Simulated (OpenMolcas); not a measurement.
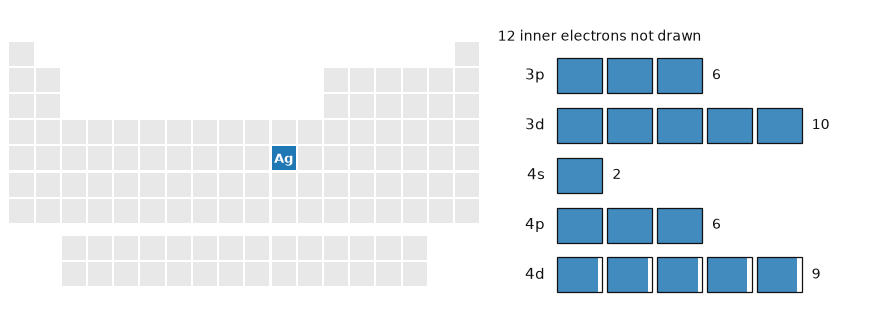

Fig. 1: Left, the place of silver in the periodic table; right, the outer shells of the leading configuration of the lowest level: a box for each of the 2l + 1 orbitals, shaded by the share of the shell that is filled, with the electron count at the right.

Run report: Ag²⁺ complex, multiconfigurational calculation

- system: Ag²⁺ with 6 ligands (F; octahedron, 2.25 Å), embedded in CsCaF3 by model potentials and point charges, whose field is part of the energies.
- method: state-averaged SS-CASPT2, IPEA shift 0.25, imaginary shift 0.1 hartree, closed shells 4s 4p of the metal and the valence shells of the ligands correlated, active space 9 electrons in the shell 4d, basis ANO-RCC-VTZP on the metal and ANO-RCC-VDZP on the ligands, DKH2 scalar Hamiltonian, spin-orbit coupling by RASSI with atomic mean-field integrals (OpenMolcas)

**The input**
```
&GATEWAY
Basis set
Ag.ANO-RCC-VTZP.
Ag1 0.0 0.0 0.0 Angstrom
End of basis
Basis set
F.ANO-RCC-VDZP.
L1 2.250000 0.000000 0.000000 Angstrom
L2 0.000000 2.250000 0.000000 Angstrom
L3 0.000000 0.000000 2.250000 Angstrom
End of basis
Basis set
Ca.EMB-AIMP.Lopez-Moraza.10s7p.1s1p.ECP.CsCaF3.
PseudoCharge
* 3 symmetry-unique lattice sites within 7.6 angstrom
End of basis
Basis set
Cs.EMB-AIMP.Lopez-Moraza.0s.0s.ECP.CsCaF3.
PseudoCharge
* 16 symmetry-unique lattice sites within 7.6 angstrom
End of basis
Basis set
Ca.EMB-AIMP.Lopez-Moraza.0s.0s.ECP.CsCaF3.
PseudoCharge
* 6 symmetry-unique lattice sites within 7.6 angstrom
End of basis
Basis set
F.EMB-AIMP.Lopez-Moraza.0s.0s.ECP.CsCaF3.
PseudoCharge
* 27 symmetry-unique lattice sites within 7.6 angstrom
End of basis
Symmetry
XYZ
AngMom=0.0 0.0 0.0
AMFI
RICD
XField
1537 Angstrom 0
* Evjen-weighted lattice charges
&SEWARD
&RASSCF
FileOrb=start.orb
Symmetry=1
Spin=2
nActEl=9 0 0
Inactive=24 24
Ras2=5 0
CIRoot=5 5 1
SDav=5
CIMx=300
Iter=150 100
PrWF=0.3
OrbListing=Nothing
MaxOrb=0
LevShft=1.0
>>> COPY $Project.JobIph JOB001
&RASSI
NrOfJobIphs=1 5
1 2 3 4 5
IphNames
JOB001
EJob
SpinOrbit
DIPRint=1.0
SOCoupling=1000.0
Subsets=2
Property=9
'ANGMOM' 1 'ANGMOM' 2 'ANGMOM' 3 'MLTPL  1' 1 'MLTPL  1' 2 'MLTPL  1' 3
'AMFI' 1 'AMFI' 2 'AMFI' 3
SOProperty=3
'ANGMOM' 1 'ANGMOM' 2 'ANGMOM' 3
>>> COPY JOB001 $Project.JobIph
&CASPT2
Multistate=5 1 2 3 4 5
NoMult
Frozen=11 9
IPEA=0.25
Imaginary=0.1
MaxIter=60
WThr=0.0 0.3 0.05
PrWF=0.5
NoMix
```

The file start.orb holds starting orbitals from an earlier step. A driver script formed the levels outside the program, from RASSI's spin-orbit matrix and the CASPT2 energies (for multi-state variants, the effective Hamiltonian), averaged over the components of each term or state. The log and the time are those of the CASPT2 step.

Hardware: 1 thread of Arm Neoverse V1, 24 GiB of memory available, shared host.

Launched with:
```bash
OMP_NUM_THREADS=1 MOLCAS_MEM=2457 MOLCAS_PROJECT=a pymolcas a.inp > a.log  # once for each step of the input, in one work folder
```

**The program's output (extracts)**
```
--- CASPT2 ---
Orbital specifications:
      -----------------------

      Symmetry species                           1   2
                                                ag  au
      Frozen orbitals                           11   9
      Inactive orbitals                         13  15
      Active orbitals                            5   0
      Secondary orbitals                        61  62
      Deleted orbitals                           0   0
      Number of basis functions                 90  86
Type of calculation                        SS-CASPT2
      Fock operator                              state-specific
      IPEA shift                                 0.25
      Real shift                                 0.00
      Imaginary shift                            0.10
      The input orbitals will be transformed to quasi-canonical
Reference energy:       -5910.9343046764
      E2 (Non-variational):      -1.7864786825
      Shift correction:          -0.0010189452
      E2 (Variational):          -1.7874976276
      Total energy:           -5912.7218023041
      Residual norm:              0.0000006932
      Reference weight:           0.72357
      Contributions to the CASPT2 correlation energy
      Active & Virtual Only:         -0.2262777080
      One Inactive Excited:          -0.2691827141
      Two Inactive Excited:          -1.2910182604
Reference energy:       -5910.9343046764
      E2 (Non-variational):      -1.7864849220
      Shift correction:          -0.0010191249
      E2 (Variational):          -1.7875040469
      Total energy:           -5912.7218087233
      Residual norm:              0.0000006915
      Reference weight:           0.72356
      Contributions to the CASPT2 correlation energy
      Active & Virtual Only:         -0.2262840116
      One Inactive Excited:          -0.2691824409
      Two Inactive Excited:          -1.2910184695
::    CASPT2 Root  1     Total energy:  -5912.72180230
::    CASPT2 Root  2     Total energy:  -5912.72180872
::    CASPT2 Root  3     Total energy:  -5912.67173376
::    CASPT2 Root  4     Total energy:  -5912.67173376
::    CASPT2 Root  5     Total energy:  -5912.67174437
```

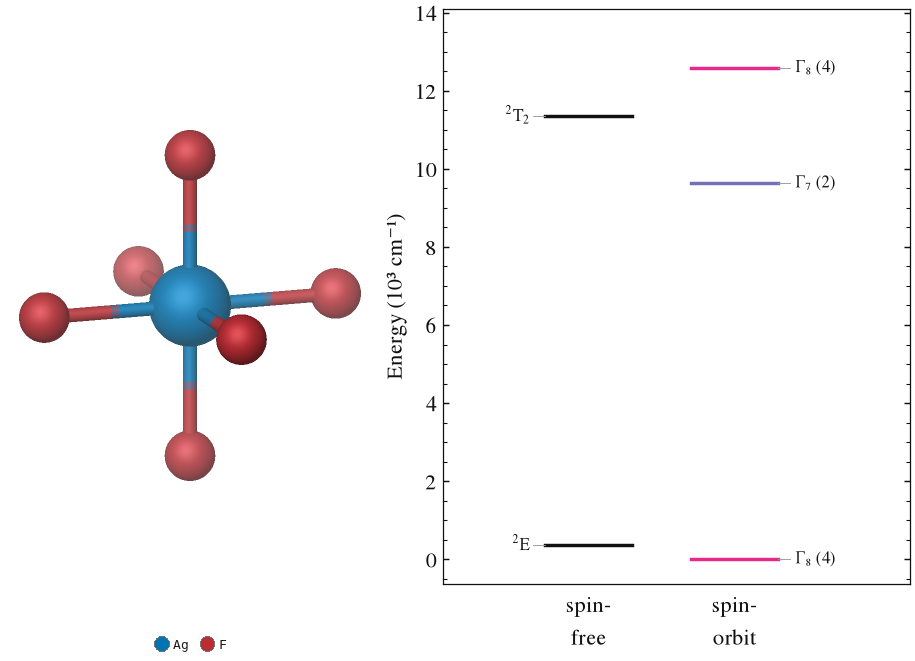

Fig. 2: Ag²⁺ (4d⁹) as a dopant in CsCaF₃, a cluster with its 6 nearest F⁻ at 2.250 Å (octahedron) embedded in model potentials and point charges; the geometry was set, not optimised, and its levels. Labels give the representation in O, Td, D4 or D3 as the site allows (double group for half-integer spin) where it could be assigned and, in brackets, the degeneracy; spin-free states, where drawn, share the zero of the spin-orbit levels. The ground level is Γ₈, 4-fold degenerate, 100 % from states of spin multiplicity 2. The next level lies at 9,630 cm⁻¹ (Γ₇). The lowest spin-free state is ²E, from the free-ion D term; of the same spin there follows at 11,000 cm⁻¹ (²T₂) above it. A ligand-field fit to the spin-free states gives |10Dq| = 11,000 cm⁻¹.

**Key numbers**

```tsv
quantity	value
outcome	converged
energy of the lowest spin-free term	−5912.72181 hartree
energy of the lowest spin-orbit level	−5912.72347 hartree
CASPT2 correlation energy	−1.7875 hartree
largest spread among components of a term	2.3 cm⁻¹
lowest reference weight	0.724
wall time	26 s
peak memory	0.4 GiB
```

**Remarks**

Caveats: orbital doublet at a regular site, Jahn-Teller distortion not allowed for; the geometry is set by hand, with no relaxation.
